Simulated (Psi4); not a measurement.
**Si2H5Cl (SMILES [SiH3][SiH2]Cl): PBE/6-311+G(d,p) (ints tolerance 1e-06, sweep point 3)**

What is the vertical singlet–triplet gap of Si2H5Cl at PBE/6-311+G** (ints tolerance 1e-06, sweep point 3)? 

The results are computed with Psi4 1.11.

4 further runs of the same task are left out: 4 set aside as unsound or not needed. Runs told in other sessions of the task aren't counted.

**1. The molecule**

Si2H5Cl has 8 atoms, charge 0, and is taken as a singlet. As SMILES, `[SiH3][SiH2]Cl`. The shape is that of a PBE0-D4/def2-TZVP optimisation.

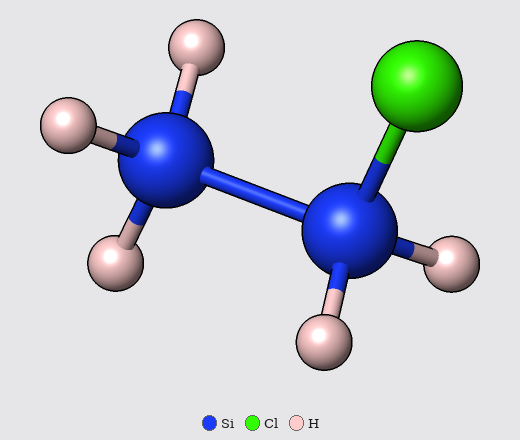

The structure, seen from a chosen angle (silicon blue, chlorine green, hydrogen pink).

**2. A single-point energy at PBE/6-311+G(d,p) (ints tolerance 1e-06, sweep point 3)**

job.in reads:

```
memory 1.6 GB

molecule {
  0 1
  Si    -0.706500     0.881800    -0.390300
  Si     0.573400    -0.938800     0.325900
  Cl     2.431600    -0.252900     0.908000
  H     -2.053000     0.410100    -0.813000
  H     -0.034300     1.540700    -1.540000
  H     -0.854500     1.855700     0.722100
  H     -0.041800    -1.622800     1.491400
  H      0.777200    -1.930900    -0.759900
  units angstrom
  symmetry c1
}

set {
  basis                6-311+G**
  puream               true
  scf_type             direct
  dft_radial_points    99
  dft_spherical_points 590
  ints_tolerance       1e-06
  maxiter              60
}

energy("pbe")
```

Launch:

```console
$ psi4 job.in job.out -n 1
```

job.out:

```text
[...]
  Running in c1 symmetry.
[...]
  Nuclear repulsion =  191.508261788930213
[...]
  Multiplicity = 1
[...]
  Nalpha       = 25
  Nbeta        = 25
[...]
    Number of basis functions: 120
[...]
   @DF-RKS iter   1: -1041.61364660971208   -2.08543e-01   4.82928e-03 ADIIS/DIIS
[...]
   @RKS iter  10: -1041.74855142324668   -3.78454e-08   2.08238e-07 DIIS
[...]
    Orbital Energies [Eh]
    ---------------------
    Doubly Occupied:
       1A   -100.687866     2A    -65.429443     3A    -65.396675
       4A     -9.182033     5A     -7.006318     6A     -6.998600
       7A     -6.998574     8A     -5.086668     9A     -5.057459
      10A     -3.499589    11A     -3.495354    12A     -3.495190
      13A     -3.467700    14A     -3.467167    15A     -3.467022
      16A     -0.759956    17A     -0.524632    18A     -0.467940
      19A     -0.360837    20A     -0.351811    21A     -0.325804
      22A     -0.319691    23A     -0.316310    24A     -0.280544
      25A     -0.261139
[...]
  @RKS Final Energy: -1041.74855142324668
   => Energetics <=
    Nuclear Repulsion Energy =            191.5082617889302128
    One-Electron Energy =               -1822.5299799899721620
    Two-Electron Energy =                 660.6942171411903928
    DFT Exchange-Correlation Energy =     -71.4210503633952385
    Empirical Dispersion Energy =           0.0000000000000000
    VV10 Nonlocal Energy =                  0.0000000000000000
    Total Energy =                      -1041.7485514232466812
[...]
 Multipole Moments:
 ------------------------------------------------------------------------------------
     Multipole            Electronic (a.u.)      Nuclear  (a.u.)        Total (a.u.)
 ------------------------------------------------------------------------------------
 L = 1.  Multiply by 2.5417464519 to convert [e a0] to [Debye]
 Dipole X            :          6.8360532           -7.4416977           -0.6056445
 Dipole Y            :         -0.9880173            0.8721677           -0.1158496
 Dipole Z            :          2.6264902           -2.8305720           -0.2040818
 Magnitude           :                                                    0.6495197
[...]
```

Run time: 13 s. Hardware: 1 thread of Intel Xeon 6975P-C (Granite Rapids), shared host; peak memory 1.4 GiB.

**3. The triplet**

input.dat reads:

```
memory 1600 mb

molecule {
  0 3
  Si    -0.706500     0.881800    -0.390300
  Si     0.573400    -0.938800     0.325900
  Cl     2.431600    -0.252900     0.908000
  H     -2.053000     0.410100    -0.813000
  H     -0.034300     1.540700    -1.540000
  H     -0.854500     1.855700     0.722100
  H     -0.041800    -1.622800     1.491400
  H      0.777200    -1.930900    -0.759900
  symmetry c1
}

set {
  reference uks
  puream true
  scf_type direct
  dft_radial_points 99
  dft_spherical_points 590
  ints_tolerance 1e-06
  maxiter 100
}

energy('pbe/6-311+G**')
print_variables()
```

Launch:

```console
$ psi4 -i input.dat -o output.dat -n 1
```

output.dat:

```text
[...]
  Running in c1 symmetry.
[...]
  Nuclear repulsion =  191.508261788930213
[...]
  Multiplicity = 3
[...]
  Nalpha       = 26
  Nbeta        = 24
[...]
    Number of basis functions: 120
[...]
   @DF-UKS iter   1: -1041.30642505528272    9.86786e-02   5.34314e-03 ADIIS/DIIS
[...]
   @UKS iter  13: -1041.55243181970673   -4.63008e-08   4.36602e-07 DIIS
[...]
   @S^2 Observed:                2.002003489E+00
[...]
    Orbital Energies [Eh]
    ---------------------
    Alpha Occupied:
       1A   -100.711867     2A    -65.435970     3A    -65.434613
       4A     -9.206472     5A     -7.029766     6A     -7.027248
       7A     -7.021426     8A     -5.093450     9A     -5.091534
      10A     -3.508200    11A     -3.505051    12A     -3.501935
      13A     -3.501743    14A     -3.501095    15A     -3.499124
      16A     -0.785496    17A     -0.553324    18A     -0.484528
      19A     -0.378392    20A     -0.365500    21A     -0.354418
      22A     -0.338207    23A     -0.338001    24A     -0.299497
      25A     -0.296843    26A     -0.078897
    Alpha Virtual:
[...]
  @UKS Final Energy: -1041.55243181970673
   => Energetics <=
    Nuclear Repulsion Energy =            191.5082617889302128
    One-Electron Energy =               -1821.4513682164715647
    Two-Electron Energy =                 659.7547294289289539
    DFT Exchange-Correlation Energy =     -71.3640548210943280
    Empirical Dispersion Energy =           0.0000000000000000
    VV10 Nonlocal Energy =                  0.0000000000000000
    Total Energy =                      -1041.5524318197067259
  UHF NO Occupations:
  HONO-2 :   24  A 1.9995683
  HONO-1 :   25  A 1.0000000
[...]
 Multipole Moments:
 ------------------------------------------------------------------------------------
     Multipole            Electronic (a.u.)      Nuclear  (a.u.)        Total (a.u.)
 ------------------------------------------------------------------------------------
 L = 1.  Multiply by 2.5417464519 to convert [e a0] to [Debye]
 Dipole X            :          7.0332194           -7.4416977           -0.4084784
 Dipole Y            :         -0.5096721            0.8721677            0.3624956
 Dipole Z            :          2.6326157           -2.8305720           -0.1979563
 Magnitude           :                                                    0.5808996
[...]
```

It took 23 s on 1 thread of Intel Xeon 6975P-C (Granite Rapids), shared host; peak memory 1.4 GiB.

**4. Outcome**

Level: PBE/6-311+G** (ints tolerance 1e-06, sweep point 3).

```
                                        quantity           value
                           singlet: total energy  -1041.74855 Eh
                          singlet: dipole moment          1.65 D
                            singlet: HOMO energy        -7.11 eV
                            singlet: LUMO energy        -1.52 eV
                          singlet: HOMO–LUMO gap         5.58 eV
                           triplet: total energy  -1041.55243 Eh
                          triplet: dipole moment          1.48 D
     triplet: HOMO energy (highest over α and β)        -2.15 eV
                                   triplet: ⟨S²⟩           2.002
vertical energy of the triplet above the singlet        5.337 eV
```

**Reading.** At this shape the triplet lies 5.34 eV (515 kJ/mol) above the singlet.
